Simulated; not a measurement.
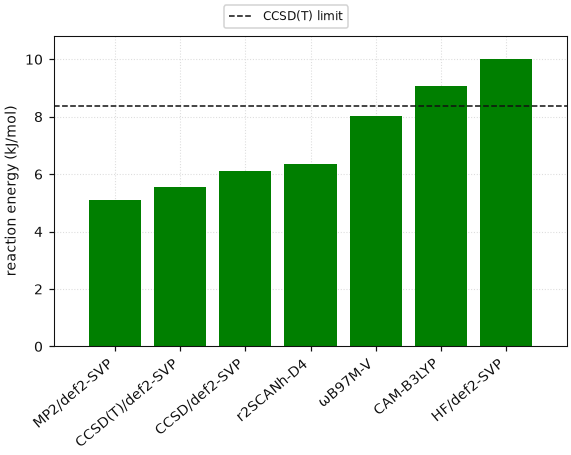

Electronic reaction energy of C₂H₆O₂Se (COC(O)[SeH]) + CH₄Cl₂Ge ([CH3][GeH]([Cl])[Cl]) → CH₅ClGeSe ([CH3][GeH]([Cl])[SeH]) + C₂H₅ClO₂ (COC(O)Cl) (SMILES in brackets) at several levels (functionals in def2-TZVPP unless a basis is named), isolated molecules at PBE0-D4 triple-zeta geometries, minima by their frequencies, no zero-point or thermal terms. The line is frozen-core CCSD(T) at the basis limit (MP2 extrapolated from triple and quadruple zeta, plus CCSD(T) less MP2 in a smaller set). No dispersion term is added to CAM-B3LYP. The distance of MP2/def2-SVP, CCSD(T)/def2-SVP, CCSD/def2-SVP and HF/def2-SVP to the limit includes basis error.

What range do the values span, the line included?

Answer. From 5.1 kJ/mol (MP2/def2-SVP) to 10.0 kJ/mol (HF/def2-SVP).

Give the values.

Answer.
```
           level  kJ/mol  less CCSD(T) limit
    MP2/def2-SVP     5.1                −3.3
CCSD(T)/def2-SVP     5.5                −2.8
   CCSD/def2-SVP     6.1                −2.3
      r2SCANh-D4     6.4                −2.0
         ωB97M-V     8.0                −0.3
       CAM-B3LYP     9.1                 0.7
     HF/def2-SVP    10.0                 1.6
   CCSD(T) limit     8.4                 0.0
```

Note: no scalar relativity up to krypton; outer-core shells are correlated without core-valence functions, which makes the correlated values less sure; one conformer of each flexible molecule.
